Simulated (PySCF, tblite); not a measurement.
# C₄H₉F₃SeSi: geometry, infrared bands and NMR shifts

Aim: predict the infrared bands and NMR shifts of C₄H₉F₃SeSi (`FC(F)(F)[Se]CCC[SiH3]`).

Programs: tblite 0.8.0 and PySCF 2.14.0, with density-fitted response routines of our own. Each step states its level of theory. These are calculated values for one molecule in the gas phase, unless marked as measured. Atoms are numbered from 0 throughout.

### 1 The starting structure

18 atoms, charge 0, multiplicity 1; geometry from: force field or distance geometry start.

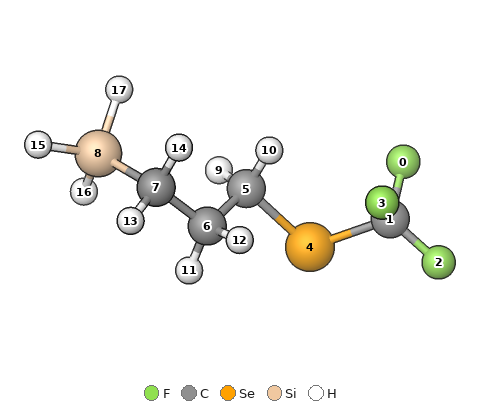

As it starts; fluorine green, carbon grey, selenium orange, silicon light orange, hydrogen white, atoms numbered; sticks join atoms by distance.

### 2 Optimising the geometry with GFN2-xTB

Job settings and geometry (Å):

```
{"job": {"kind": "relax", "xc": "GFN2-xTB", "basis": "xTB"}, "charge": 0, "multiplicity": 1}
F      3.426200     1.850500     0.822800
C      3.470100     0.641100     0.131800
F      4.699700     0.426200    -0.473800
F      3.212100    -0.319700     1.112100
Se     1.983800     0.680200    -1.111600
C      0.355600     0.567600    -0.022400
C     -0.241600    -0.781800    -0.308600
C     -1.502800    -1.033100     0.469900
Si    -2.868100     0.156200     0.135700
H     -0.300700     1.414900    -0.311000
H      0.616200     0.606700     1.037400
H     -0.367100    -0.971800    -1.392400
H      0.497900    -1.528900     0.053700
H     -1.844500    -2.055600     0.153900
H     -1.254700    -0.978800     1.559500
H     -4.151100    -0.544600     0.419600
H     -2.949500     0.655100    -1.222000
H     -2.790400     1.222000     1.139600
```

Launch:

```sh
> OMP_NUM_THREADS=1 python probes_run.py task.json out
```

One launch serves the whole session: the jobs run in the order shown.

Standard output:

```text
step      E/eV     max force
  0    -876.99899    2.710
  1    -877.30367    1.607
  2    -877.44112    1.055
  3    -877.48908    0.688
  4    -877.54213    0.331
  5    -877.55063    0.312
  6    -877.57900    0.259
  7    -877.58678    0.241
  8    -877.59811    0.248
  9    -877.60316    0.151
 10    -877.60631    0.157
 11    -877.60833    0.155
 12    -877.61054    0.116
 13    -877.61254    0.108
 14    -877.61434    0.096
 15    -877.61598    0.131
 16    -877.61783    0.130
 17    -877.61981    0.123
 18    -877.62140    0.082
 19    -877.62250    0.080
 20    -877.62360    0.114
 21    -877.62522    0.128
 22    -877.62740    0.150
 23    -877.62949    0.126
 24    -877.63095    0.093
 25    -877.63205    0.072
 26    -877.63316    0.087
 27    -877.63440    0.091
 28    -877.63558    0.089
 29    -877.63664    0.082
 30    -877.63771    0.092
 31    -877.63879    0.089
 32    -877.63965    0.058
 33    -877.64018    0.052
 34    -877.64056    0.050
 35    -877.64096    0.057
 36    -877.64150    0.068
 37    -877.64222    0.085
 38    -877.64305    0.093
 39    -877.64381    0.070
 40    -877.64438    0.058
 41    -877.64489    0.064
 42    -877.64551    0.066
 43    -877.64638    0.077
 44    -877.64760    0.093
 45    -877.64912    0.090
 46    -877.65098    0.095
 47    -877.65341    0.134
 48    -877.65645    0.150
 49    -877.65910    0.130
 50    -877.65810    0.303
 51    -877.66175    0.145
 52    -877.66326    0.122
 53    -877.66542    0.107
 54    -877.67100    0.073
 55    -877.67274    0.115
 56    -877.67411    0.109
 57    -877.67579    0.111
 58    -877.67795    0.144
 59    -877.68016    0.116
 60    -877.67992    0.314
 61    -877.68258    0.078
 62    -877.68332    0.067
 63    -877.68465    0.063
 64    -877.68505    0.045
 65    -877.68558    0.056
 66    -877.68592    0.055
 67    -877.68650    0.047
 68    -877.68696    0.040
 69    -877.68710    0.071
 70    -877.68731    0.027
 71    -877.68737    0.022
 72    -877.68750    0.021
 73    -877.68759    0.025
 74    -877.68770    0.026
 75    -877.68779    0.022
 76    -877.68787    0.018
 77    -877.68794    0.019
 78    -877.68801    0.021
 79    -877.68806    0.021
 80    -877.68810    0.016
 81    -877.68815    0.013
 82    -877.68820    0.014
 83    -877.68825    0.015
 84    -877.68829    0.016
 85    -877.68832    0.015
 86    -877.68836    0.013
 87    -877.68839    0.014
 88    -877.68844    0.019
 89    -877.68849    0.020
 90    -877.68856    0.021
 91    -877.68864    0.021
 92    -877.68871    0.020
 93    -877.68878    0.022
 94    -877.68886    0.022
 95    -877.68899    0.027
 96    -877.68914    0.027
 97    -877.68928    0.023
 98    -877.68937    0.022
 99    -877.68944    0.020
100    -877.68951    0.018
101    -877.68961    0.019
102    -877.68969    0.013
103    -877.68974    0.012
104    -877.68977    0.013
105    -877.68979    0.013
106    -877.68984    0.016
107    -877.68989    0.020
108    -877.68994    0.017
109    -877.68999    0.016
110    -877.69002    0.016
111    -877.69006    0.017
112    -877.69012    0.017
113    -877.69016    0.016
114    -877.69019    0.013
115    -877.69023    0.013
116    -877.69026    0.016
117    -877.69029    0.015
118    -877.69032    0.012
119    -877.69034    0.011
120    -877.69036    0.015
121    -877.69039    0.019
122    -877.69042    0.016
123    -877.69045    0.012
124    -877.69048    0.014
125    -877.69051    0.019
126    -877.69056    0.027
127    -877.69066    0.033
128    -877.69083    0.034
129    -877.69104    0.040
130    -877.69127    0.037
131    -877.69149    0.035
132    -877.69168    0.032
133    -877.69183    0.021
134    -877.69191    0.019
135    -877.69196    0.015
136    -877.69198    0.027
137    -877.69204    0.025
138    -877.69208    0.022
139    -877.69214    0.013
140    -877.69216    0.013
141    -877.69220    0.018
142    -877.69223    0.018
143    -877.69227    0.018
144    -877.69231    0.015
145    -877.69237    0.018
146    -877.69245    0.017
147    -877.69252    0.017
148    -877.69257    0.020
149    -877.69262    0.019
150    -877.69265    0.027
151    -877.69269    0.015
152    -877.69273    0.010
153    -877.69276    0.015
154    -877.69279    0.012
155    -877.69281    0.007
```

Relaxation path: (not every step is listed)

| step | energy from step 0 (eV) | largest force (eV/Å) |
| --- | --- | --- |
| 0 | 0.0000 | 2.7100 |
| 1 | -0.3047 | 1.6073 |
| 2 | -0.4421 | 1.0548 |
| 3 | -0.4901 | 0.6881 |
| 4 | -0.5431 | 0.3314 |
| 5 | -0.5516 | 0.3121 |
| 6 | -0.5800 | 0.2593 |
| 7 | -0.5878 | 0.2406 |
| 8 | -0.5991 | 0.2483 |
| 22 | -0.6284 | 0.1504 |
| 36 | -0.6425 | 0.0682 |
| 50 | -0.6591 | 0.3027 |
| 64 | -0.6861 | 0.0454 |
| 78 | -0.6890 | 0.0214 |
| 92 | -0.6897 | 0.0201 |
| 106 | -0.6908 | 0.0160 |
| 120 | -0.6914 | 0.0154 |
| 134 | -0.6929 | 0.0187 |
| 148 | -0.6936 | 0.0200 |
| 150 | -0.6937 | 0.0267 |
| 151 | -0.6937 | 0.0154 |
| 152 | -0.6937 | 0.0103 |
| 153 | -0.6938 | 0.0146 |
| 154 | -0.6938 | 0.0124 |
| 155 | -0.6938 | 0.0068 |

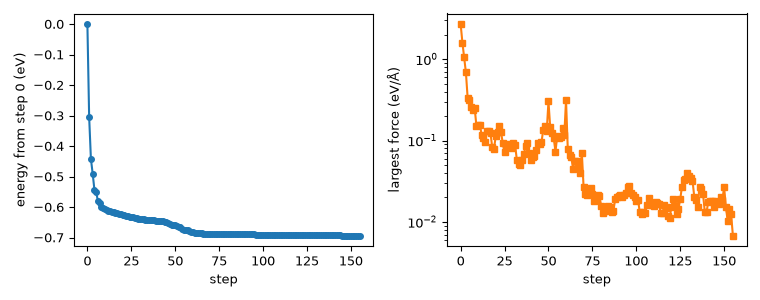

Energy and largest force along the relaxation.

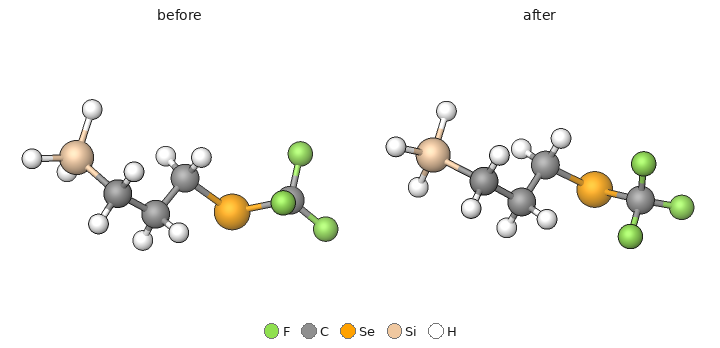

Before and after, at one scale.

Close pairs (by a distance rule), those that changed most:

| bond | before (Å) | after (Å) | change (Å) |
| --- | --- | --- | --- |
| C7–Si8 | 1.841 | 1.907 | +0.065 |
| C1–F3 | 1.397 | 1.335 | -0.062 |
| F0–C1 | 1.394 | 1.334 | -0.060 |
| C1–F2 | 1.387 | 1.328 | -0.060 |
| C7–H13 | 1.123 | 1.092 | -0.032 |
| C1–Se4 | 1.938 | 1.967 | +0.028 |
| Si8–H15 | 1.489 | 1.462 | -0.028 |
| C7–H14 | 1.119 | 1.092 | -0.027 |

The next job starts from the end point, and lists it.

### 3 Infrared spectrum with GFN2-xTB

Job settings and geometry (Å):

```
{"job": {"kind": "ir", "xc": "GFN2-xTB", "basis": "xTB"}, "charge": 0, "multiplicity": 1}
F      3.036453     0.639215     1.387186
C      3.260745     0.342519     0.106108
F      4.500108     0.713726    -0.192810
F      3.200347    -0.986933     0.000693
Se     1.985723     1.257892    -1.078706
C      0.354546     0.829171    -0.044381
C     -0.087000    -0.616556    -0.183765
C     -1.347402    -0.891310     0.635593
Si    -2.908196     0.041767     0.062175
H     -0.397899     1.511267    -0.442790
H      0.560619     1.095751     0.994270
H     -0.275652    -0.837466    -1.236895
H      0.712789    -1.281069     0.154613
H     -1.546054    -1.963771     0.588905
H     -1.144057    -0.665944     1.684493
H     -4.065991    -0.556927     0.723619
H     -3.026601    -0.083591    -1.391308
H     -2.821236     1.458577     0.427064
```

Standard output:

```text
mode    cm-1     km/mol
  1      17.2      0.50
  2      27.5      0.19
  3      54.7      0.33
  4      75.8      0.17
  5     123.6      0.52
  6     161.3      2.36
  7     192.2      0.53
  8     211.7      0.14
  9     248.2      0.69
 10     265.2      1.71
 11     299.9     22.06
 12     338.7      1.37
 13     466.7     11.99
 14     474.2      8.40
 15     511.0     36.13
 16     545.0     64.57
 17     617.7      7.24
 18     647.5     36.49
 19     696.5     16.49
 20     751.3     12.31
 21     771.3     58.58
 22     785.3    265.76
 23     790.7    220.53
 24     803.7    299.91
 25     953.8     31.99
 26     999.1      3.11
 27    1016.8    287.93
 28    1053.4    299.99
 29    1072.5     12.62
 30    1086.7    252.06
 31    1102.0      6.91
 32    1172.4     11.62
 33    1214.5     23.22
 34    1251.7      3.55
 35    1303.7      1.07
 36    1341.1      1.95
 37    1424.2      1.82
 38    1477.9      1.96
 39    1493.4      1.80
 40    2248.0    319.53
 41    2267.2    247.13
 42    2284.7    332.84
 43    2955.7      5.59
 44    2961.7      5.11
 45    2967.4     32.34
 46    2977.0     21.54
 47    2981.4     50.92
 48    2984.8     25.41
```

The strongest bands and the atoms that carry them (share of the mass-weighted mode):

| cm⁻¹ | km/mol | atoms |
| --- | --- | --- |
| 785 | 265.8 | H15 24 %, H17 19 %, H16 16 % |
| 804 | 299.9 | H17 47 %, H15 40 % |
| 1017 | 287.9 | C1 62 %, F3 20 %, F0 12 % |
| 1053 | 300.0 | C1 70 %, F0 16 %, F3 11 % |
| 1087 | 252.1 | C1 68 %, F2 25 % |
| 2248 | 319.5 | H17 96 % |
| 2267 | 247.1 | H16 96 % |
| 2285 | 332.8 | H15 96 % |

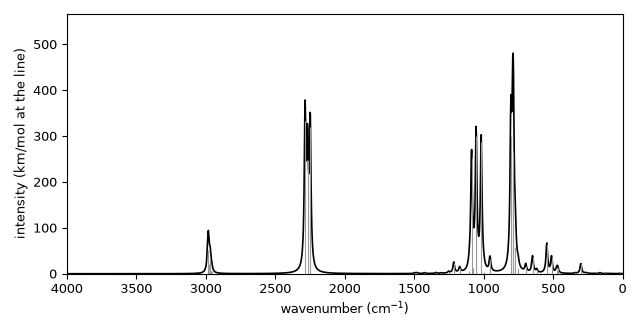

The infrared spectrum from these modes, unscaled. Lines are broadened to a width of 14 cm⁻¹ (Lorentzian).

### 4 Shielding tensors: PBE0/pcSseg-1

Same as in step 3 but for these lines:

```diff
@@ -1,2 +1,2 @@
-{"job": {"kind": "ir", "xc": "GFN2-xTB", "basis": "xTB"}, "charge": 0, "multiplicity": 1}
+{"job": {"kind": "nmr", "xc": "PBE0", "basis": "pcSseg-1"}, "charge": 0, "multiplicity": 1}
 F      3.036453     0.639215     1.387186
```

Level: GIAO PBE0/pcSseg-1 NMR shielding, non-relativistic, gas phase.

Standard output:

```text
coarse grid: 72616 points
cycle   1  E = -3147.0622929525  dE =  6.863e-03  |g| = 1.118e+00  |ddm| = 3.817e+00
cycle   2  E = -3146.8777268078  dE =  1.846e-01  |g| = 1.473e+00  |ddm| = 1.224e+00
cycle   3  E = -3147.2208215680  dE = -3.431e-01  |g| = 1.726e-01  |ddm| = 8.416e-01
cycle   4  E = -3147.2251614388  dE = -4.340e-03  |g| = 5.058e-02  |ddm| = 1.358e-01
cycle   5  E = -3147.2255249725  dE = -3.635e-04  |g| = 1.401e-02  |ddm| = 4.752e-02
cycle   6  E = -3147.2255721112  dE = -4.714e-05  |g| = 2.463e-03  |ddm| = 1.405e-02
cycle   7  E = -3147.2255730900  dE = -9.788e-07  |g| = 8.146e-04  |ddm| = 2.589e-03
final grid: 152992 points
cycle   8  E = -3147.2255313578  dE =  8.901e-08  |g| = 1.184e-03  |ddm| = 2.606e-03
cycle   9  E = -3147.2255309854  dE =  3.724e-07  |g| = 1.795e-03  |ddm| = 2.756e-03
cycle  10  E = -3147.2255316533  dE = -6.680e-07  |g| = 8.926e-05  |ddm| = 1.571e-03
cycle  11  E = -3147.2255316548  dE = -1.452e-09  |g| = 1.555e-05  |ddm| = 8.671e-05
cycle  12  E = -3147.2255316548  dE = -2.910e-11  |g| = 3.297e-06  |ddm| = 1.390e-05
converged SCF energy = -3147.2255316548

GIAO shielding tensors (ppm)
atom      isotropic    diamagn.    paramagn.     s11        s22        s33       span
  0 F      224.436     476.514    -252.078    137.512    215.517    320.279    182.768
  1 C       40.769     245.162    -204.393     22.146     41.612     58.551     36.406
  2 F      225.218     465.079    -239.861    147.113    210.904    317.636    170.523
  3 F      208.983     476.953    -267.970    137.490    173.088    316.370    178.880
  4 Se    1259.991    2997.554   -1737.564    682.571   1246.129   1851.272   1168.701
  5 C      147.481     249.928    -102.447    129.670    141.014    171.759     42.089
  6 C      152.700     249.296     -96.597    133.741    150.836    173.522     39.781
  7 C      175.721     250.721     -75.000    161.890    171.403    193.871     31.981
  8 Si     421.945     879.149    -457.204    384.647    415.733    465.457     80.809
  9 H       29.160      32.051      -2.891     21.756     29.529     36.195     14.439
 10 H       28.538      32.168      -3.630     22.441     30.064     33.109     10.668
 11 H       29.905      32.711      -2.807     24.826     31.132     33.755      8.929
 12 H       29.114      32.965      -3.851     21.940     30.579     34.823     12.883
 13 H       30.492      30.272       0.220     24.560     28.801     38.116     13.556
 14 H       30.955      31.517      -0.562     26.029     30.296     36.541     10.511
 15 H       27.816      28.082      -0.266     24.300     25.233     33.915      9.615
 16 H       27.982      28.895      -0.912     24.567     26.513     32.867      8.300
 17 H       27.676      28.957      -1.281     23.733     27.206     32.090      8.358
```

It took 94 s on 1 thread of Arm Neoverse N1, shared host; peak memory 1.1 GiB.

The references, computed at this level on geometries of the same kind, shield at (ppm): 1H TMS 31.72, 13C TMS 186.9, 29Si TMS 349.2, 19F CFCl3 170.9, 77Se Me2Se 1758. Their shielding less the atom's gives the shift. The references are single molecules in the gas phase, so shifts against H2O, NH3, PH3, H3PO4 or CFCl3 are not on the usual liquid scales and can be off by tens of ppm. Atoms listed in one row are averaged.

| atoms | environment | σ (ppm) | δ (ppm) |
| --- | --- | --- | --- |
| C1 | CF3 carbon | 40.8 | 146.2 |
| C5 | sp3 CH2 bonded to Se | 147.5 | 39.4 |
| C6 | sp3 CH2 | 152.7 | 34.2 |
| C7 | sp3 CH2 bonded to Si | 175.7 | 11.2 |
| H15, H16, H17 | hydrogen on a silicon bonded to C | 27.82 | 3.89 |
| H9, H10 | hydrogen on an sp3 CH2 bonded to Se | 28.85 | 2.87 |
| H11, H12 | hydrogen on an sp3 CH2 | 29.51 | 2.21 |
| H13, H14 | hydrogen on an sp3 CH2 bonded to Si | 30.72 | 0.99 |
| F0, F2, F3 | fluorine of a CF3 group | 219.5 | -48.6 |
| Se4 | selenium bonded to 2 C | 1260 | 498 |
| Si8 | silicon bonded to C, 3 H | 421.9 | -72.8 |

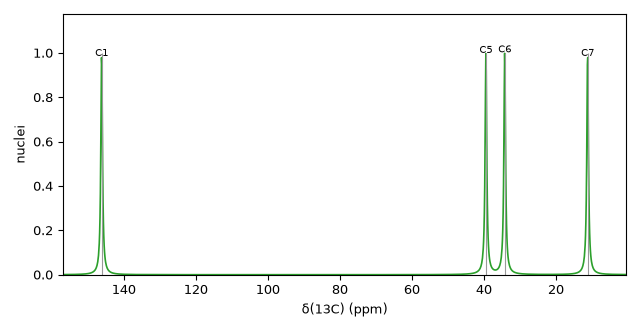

13C lines at the computed shifts, without couplings. Lines are broadened to a width of 0.54 ppm (Lorentzian).

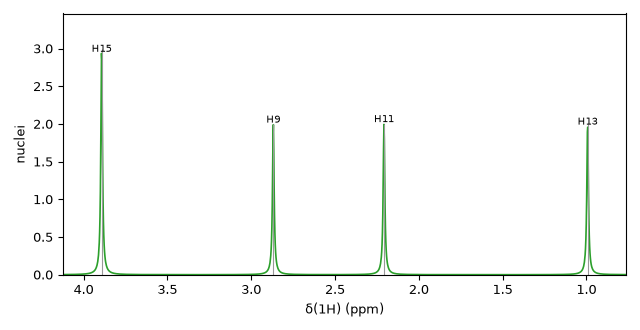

1H lines at the computed shifts, without couplings. Lines are broadened to a width of 0.01 ppm (Lorentzian).

Charges from the same density, by scheme (e):

| atoms | Mulliken | IAO | Hirshfeld | ESP fit |
| --- | --- | --- | --- | --- |
| F0, F2, F3 | -0.25 | -0.27 | -0.09 | -0.07 |
| C1 | 0.72 | 0.67 | 0.23 | 0.15 |
| Se4 | -0.06 | 0.14 | 0.03 | -0.08 |
| C5 | -0.33 | -0.35 | -0.08 | -0.37 |
| C6 | -0.21 | -0.25 | -0.08 | 0.44 |
| C7 | -0.52 | -0.53 | -0.15 | -0.25 |
| Si8 | 0.47 | 0.59 | 0.31 | 0.40 |

Hirshfeld charges:

F0 -0.09; C1 0.23; F2 -0.09; F3 -0.09; Se4 0.03; C5 -0.08; C6 -0.08; C7 -0.15; Si8 0.31; H9 0.04; H10 0.04; H11 0.03; H12 0.03; H13 0.04; H14 0.04; H15 -0.08; H16 -0.08; H17 -0.08

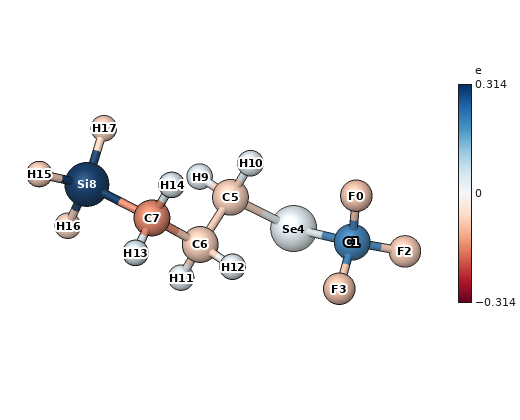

Hirshfeld charges, as colours on the atoms.

Mayer bond orders: F0–C1 0.99, C1–F2 1.02, C1–F3 0.99, C1–Se4 0.99, Se4–C5 1.04, C5–C6 0.98, C6–C7 1.04, C7–Si8 0.91.

### 5 Summary of results

| quantity | value |
| --- | --- |
| strongest single infrared mode (GFN2-xTB) | 2285 cm⁻¹, 333 km/mol |
| zero-point energy (GFN2-xTB) | 75.0 kcal/mol |
| 13C shifts against TMS (PBE0/pcSseg-1) | 146.2, 39.4, 34.2, 11.2 ppm |
| 1H shifts against TMS (PBE0/pcSseg-1, means over atoms taken as alike) | 3.89, 2.87, 2.21, 0.99 ppm |
| 19F shifts against CFCl3 (PBE0/pcSseg-1, means over atoms taken as alike) | -48.6 ppm |
| 77Se shifts against Me2Se (PBE0/pcSseg-1) | 498 ppm |
| 29Si shifts against TMS (PBE0/pcSseg-1) | -72.8 ppm |

What this shows: Over 155 steps the energy fell by 0.694 eV; of the close pairs, C7–Si8 changed most, 1.841 to 1.907 Å. All 48 modes are real, so the xTB geometry is a minimum. The strongest single mode, at 2285 cm⁻¹, moves mainly H15. Unscaled tight-binding wavenumbers are off by several per cent, some by more. Its intensities can rank the bands wrongly. At PBE0/pcSseg-1: The widest tensor belongs to Se4: span 1169 ppm, with a paramagnetic part of -1738 ppm. Spin-orbit coupling is left out, which matters for shieldings and couplings at and beside the heavy atoms.
